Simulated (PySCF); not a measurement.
Input

```
{"job": {"kind": "uv", "xc": "PBE0", "basis": "def2-SVPD", "nstates": 8, "ntriplets": 3}, "charge": 0, "multiplicity": 1}
C      2.694307    -0.827260    -0.230360
C      1.499455     0.004449     0.210165
N      0.269313    -0.565196    -0.329979
C     -0.890172     0.131320     0.037265
C     -1.868229    -0.143899     1.139458
C     -2.331498     0.046057    -0.273311
C     -1.605900     1.340758    -0.510536
H      3.605224    -0.450293     0.226933
H      2.553396    -1.863426     0.065166
H      2.808699    -0.786920    -1.312044
H      1.409211    -0.015477     1.299831
H      1.640579     1.054295    -0.097796
H      0.338759    -0.656566    -1.340413
H     -2.074027     0.630213     1.871330
H     -1.890208    -1.148078     1.541950
H     -2.951228    -0.550103    -0.906416
H     -1.813543     2.187270     0.135362
H     -1.402898     1.619175    -1.538261
```

Launched as:

```sh
OMP_NUM_THREADS=1 python probes_run.py task.json out
```

Geometry: GFN2-xTB.

The calculation used PBE0/def2-SVPD, SCF density, gas phase (PySCF).

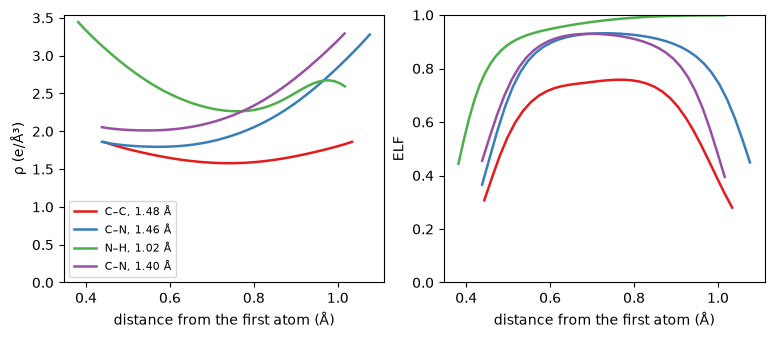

C6H11N (SMILES CCN[C@]12C[C@H]1C2). Electron density and electron localisation function along straight lines between neighbouring atoms. The curves leave out the atomic cores.

> What kind of bonding do the profiles show?

C–C (1.48 Å): the density is about 1.6 e/Å³ at the midpoint; the ELF peaks at about 0.75 between the atoms, as expected for a covalent bond.
C–N (1.46 Å): ρ at the midpoint is about 1.9 e/Å³; the ELF peaks at about 0.95 between the atoms: localised, covalent bonding.
N–H (1.02 Å): ρ is about 2.8 e/Å³ halfway; the ELF climbs to about 1 towards the hydrogen, as it does in any bond to H; a covalent bond by its length.
C–N (1.40 Å): ρ at the midpoint is about 2.1 e/Å³; the ELF peaks at about 0.95 between the atoms, as expected for a covalent bond.

The TDDFT PBE0/def2-SVPD run behind this (18 atoms in its input) took 98 s on one thread of Intel Xeon at 2.5 GHz, with a peak memory of 0.85 GiB. The host was shared with other jobs.
